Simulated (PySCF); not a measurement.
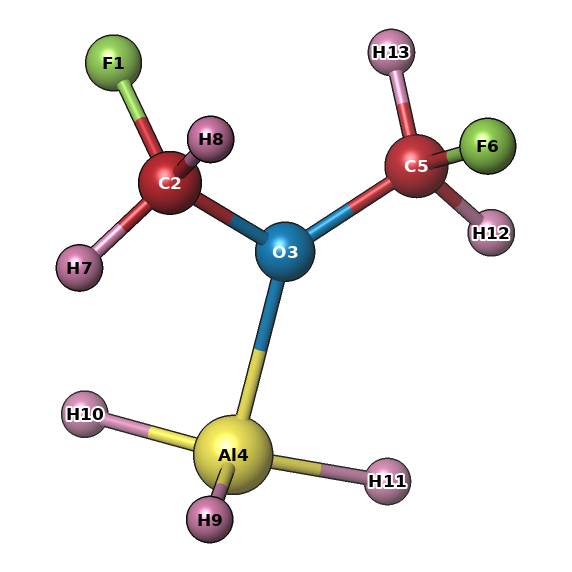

The geometry was computed by an optimisation with GFN2-xTB. No frequency run is at hand to confirm it as a minimum. Properties computed with B3LYP/pcJ-1 indirect spin-spin coupling, non-relativistic, gas phase (PySCF 2.14.0). Isotopes: 27Al, 13C, 19F, 1H, 17O.

Give the spin–spin coupling constants of these pairs, with the number of bonds between them: F1/C2, C5/F6, F1/O3, F1/H8, F1/H7, O3/F6, F6/H13, F6/H12, F1/C5, C2/F6, Al4/F6.

| pair | bonds apart | J (Hz) |
| --- | --- | --- |
| F1, C2 | 1 | −288.3 |
| C5, F6 | 1 | −288.4 |
| F1, O3 | 2 | −28.2 |
| F1, H8 | 2 | 62.3 |
| F1, H7 | 2 | 48.6 |
| O3, F6 | 2 | −28.5 |
| F6, H13 | 2 | 62.5 |
| F6, H12 | 2 | 48.9 |
| F1, C5 | 3 | 0.9 |
| C2, F6 | 3 | 0.7 |
| Al4, F6 | 3 | −2.0 |

Density functionals are unreliable for couplings to fluorine, so those rows may be far off.

The geometry is semi-empirical. Around Al such bond lengths and angles can be off by a tenth of an ångström or more and by several degrees, and values that hang on the shape move with them.

Run time: the B3LYP/pcJ-1 indirect spin-spin coupling run behind this (13 atoms in its input) took 38 s of wall time on one thread (processor not recorded).
